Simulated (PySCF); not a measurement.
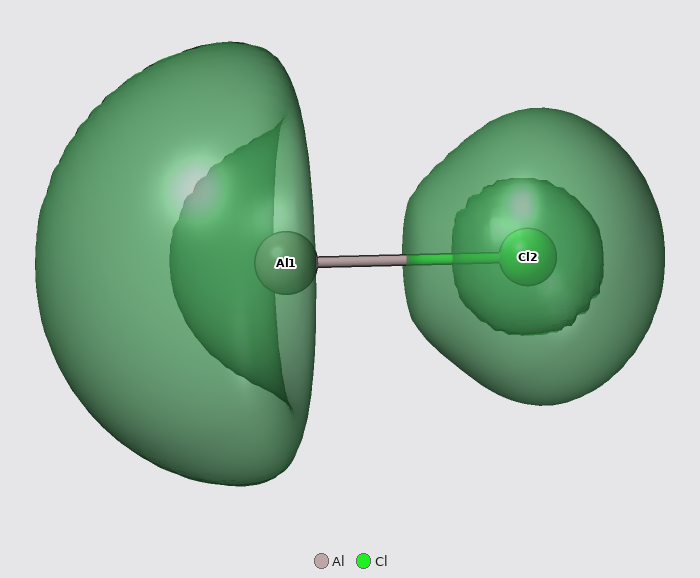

Figure 1: AlCl (aluminum monochloride). Isosurface of the ELF at 0.75 (green), seen from one side. Core shells and regions of very low density are left out.

Geometry: PBE0-D3(BJ)/def2-SVP.

The calculation used PBE0/pcSseg-1, SCF density, gas phase, non-relativistic (PySCF 2.14.0).

Input

```
{"job": {"kind": "nmr", "xc": "PBE0", "basis": "pcSseg-1"}, "charge": 0, "multiplicity": 1}
Al     1.077589    -0.032548     0.001467
Cl    -1.068693     0.020615    -0.021499
```

Run with:

```sh
OMP_NUM_THREADS=1 python probes_run.py task.json out
```

### Describe the localisation domains.

The surface consists of one region on Cl in which the atom's valence shell and bonds are merged and one lobe on Al, pointing away from the bonds (lone pairs).

Values along some short contacts:
Al–Cl (2.15 Å): the ELF peaks at about 0.85 in the valence shell of Cl, 0.9 Å from its nucleus, and is about 0.80 at the midpoint.

Timing: the PBE0/pcSseg-1 NMR shielding run behind this (2 atoms in its input) took 4.6 s (wall time) on one thread of Intel Xeon Platinum 8259CL, with a peak memory of 0.28 GiB. The host was shared with other jobs.
